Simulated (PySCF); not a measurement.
Atomic calculation, with input and output: K⁻

System: K⁻, configuration 1s2 2s2 2p6 3s2 3p6 4s2, multiplicity 1.
Method: unrestricted M06-L, dyall-acv3z, non-relativistic, point nucleus (PySCF).

**Input**
```python
from pyscf import gto, scf, dft, mp, cc
import basis_set_exchange as bse
mol = gto.M(atom="K 0 0 0", charge=-1, spin=0, symmetry="D2h",
            basis=gto.basis.parse(bse.get_basis("dyall-acv3z", elements=["K"], fmt="nwchem")))
mf = dft.UKS(mol, xc="M06L")
mf.irrep_nelec = {'Ag': (4, 4), 'B1u': (2, 2), 'B2u': (2, 2), 'B3u': (2, 2)}
mf.kernel()
```

The script is an equivalent of what the driver set up; the driver started from orbitals of its own, so the log can be shorter than this script's would be, and it computed the properties (radii, ⟨L²⟩, response) afterwards. It held the occupations shell by shell, which the script's counts by irreducible representation don't always enforce.

**The program's output (extracts)**
```
damping factor = 0
level_shift factor = 0
DIIS = <class 'pyscf.scf.diis.CDIIS'>
diis_start_cycle = 1
diis_space = 10
diis_damp = 0
SCF conv_tol = 1e-09
SCF conv_tol_grad = None
number electrons alpha = 10  beta = 10
XC functionals = M06L
    Y. Zhao and D. G. Truhlar.,  J. Chem. Phys. 125, 194101 (2006)
    Y. Zhao and D. G. Truhlar.,  J. Chem. Phys. 125, 194101 (2006)
    Y. Zhao and D. G. Truhlar.,  Theor. Chem. Acc. 120, 215 (2008)
cycle= 1 E= -599.917166757338  delta_E= -0.00795  |g|= 0.196  |ddm|= 4.87
cycle= 2 E= -599.9176448927  delta_E= -0.000478  |g|= 0.0246  |ddm|= 1.42
cycle= 3 E= -599.917259850647  delta_E= 0.000385  |g|= 0.0384  |ddm|= 2.73
cycle= 4 E= -599.918955126254  delta_E= -0.0017  |g|= 0.0124  |ddm|= 0.448
cycle= 5 E= -599.919056088533  delta_E= -0.000101  |g|= 0.00777  |ddm|= 0.136
cycle= 6 E= -599.919132180271  delta_E= -7.61e-05  |g|= 0.000869  |ddm|= 0.194
cycle= 7 E= -599.919132665406  delta_E= -4.85e-07  |g|= 0.000526  |ddm|= 0.0197
cycle= 8 E= -599.919133152921  delta_E= -4.88e-07  |g|= 0.000106  |ddm|= 0.0235
cycle= 9 E= -599.919133215818  delta_E= -6.29e-08  |g|= 7.36e-05  |ddm|= 0.0126
cycle= 10 E= -599.919133231159  delta_E= -1.53e-08  |g|= 6.4e-06  |ddm|= 0.00868
cycle= 11 E= -599.919133231264  delta_E= -1.05e-10  |g|= 7.98e-07  |ddm|= 0.000616
converged SCF energy = -599.919133231264  <S^2> = -7.1054274e-15  2S+1 = 1
```

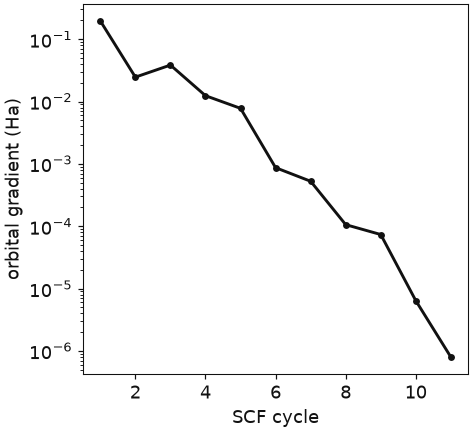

**Figure 1.** Convergence: orbital gradient against the SCF cycle. The residual falls almost steadily, with no more than small rises or pauses. It goes from 0.20 to 8.0×10⁻⁷ in 11 steps.

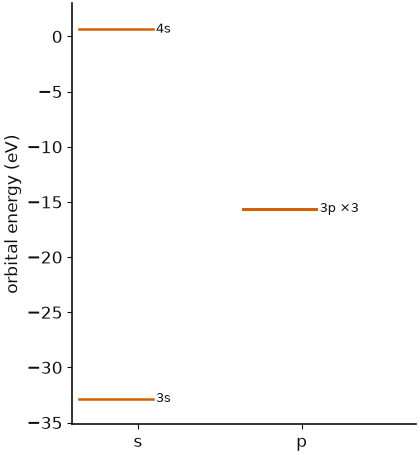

**Figure 2.** Orbital energies of the mean field, from the top down to −32.8 eV, by angular momentum; ×n counts the orbitals under one label. The highest filled orbital is 4s at 0.652 eV, the lowest empty one p at 1.32 eV. A filled level above zero isn't a property of the atom (see the remarks).

**Results in brief**

| quantity | value |
| --- | --- |
| outcome | converged; a filled orbital lies above zero |
| total energy | −599.919133 hartree |
| kinetic energy | 599.279446 hartree |
| SCF iterations | 11 |
| hardware | 1 CPU thread, shared host |
| CPU time | 7.1 s (integrals apart) |

**Notes**

The highest filled orbital (4s, 0.652 eV) lies above zero. That is common for anions, where the functional's self-interaction leaves the outer electrons unbound; only the finite basis holds them, so such levels depend on it.
